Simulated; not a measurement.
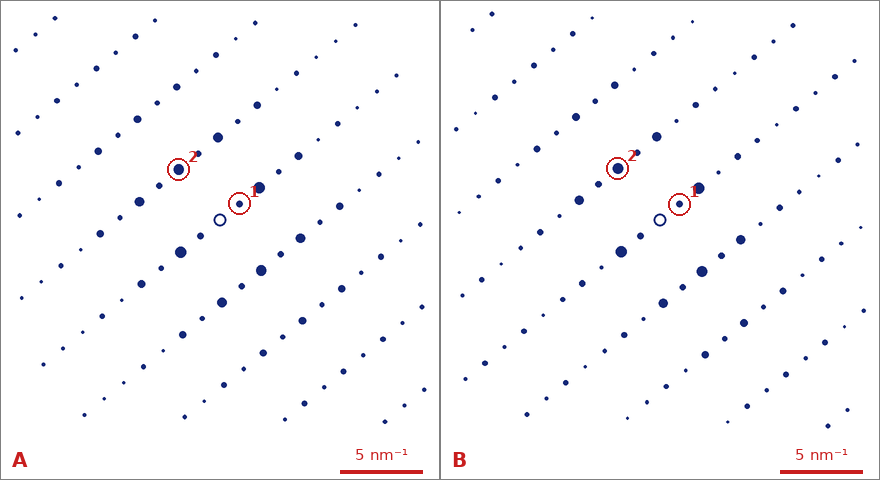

Kinematic electron diffraction patterns (120 kV, B = 0.5 Å², same scale) along [1-10] of the run's own cell, for the start and the end of one relaxation of CsIr2 with the program, DFT PBE, scalar-relativistic, plane waves, PAW. k mesh 18×18×18. The start is a generated model structure, and the relaxation ends in the nearest stationary point of its symmetry, not necessarily the ground state. Spot 1 is -1 -1 1 and spot 2 is 0 0 -1 in both.

Start structure:

```yaml
crystal:
  lattice:
    - [-1.76909, 1.76909, 6.42872]
    - [1.76909, -1.76909, 6.42872]
    - [1.76909, 1.76909, -6.42872]
  atoms:
    - { symbol: Cs, position: [0.00000, 0.00000, 0.00000] }
    - { symbol: Ir, position: [0.73460, 0.73460, 0.00000] }
    - { symbol: Ir, position: [0.26540, 0.26540, 0.00000] }
```

> Which pattern belongs to the start structure, and which to the relaxed one?

A is the start: its cell gives d(1) = 6.429 Å, d(2) = 2.502 Å and an angle of 90.0°. B is the relaxed structure, with d(1) = 6.489 Å (+0.9 %), d(2) = 2.452 Å (-2.0 %) and 90.0°.

> Name reflections whose intensity changes strongly on relaxation.

4 4 -5 goes from 15 to 7.3 % of the strongest spot; 4 4 -4 goes from 22 to 11 % of the strongest spot.

> Summarise the relaxation behind the change.

The volume changed by -3.0 % to 26.02 Å³ an atom; with the mean shift removed, the atoms moved by up to 0.12 Å relative to the cell; the space group stayed I4/mmm (No. 139); the free energy fell by 49 meV an atom. Relaxed cell: a = 6.937 Å, b = 6.937 Å, c = 6.937 Å, α = 151.05°, β = 151.05°, γ = 41.41°.

Timing: the PBE cell relaxation behind this (3 atoms in its input) took 7 min of wall time on one thread of Arm Neoverse V2, with a peak memory of 0.94 GiB. Launch command: `dft run input.yaml --threads 1 --pin off --max-ram 2560MiB --backend cpu --events-out ev --progress --plain --runs-dir out`. The host was shared with other jobs. The program was a development build.
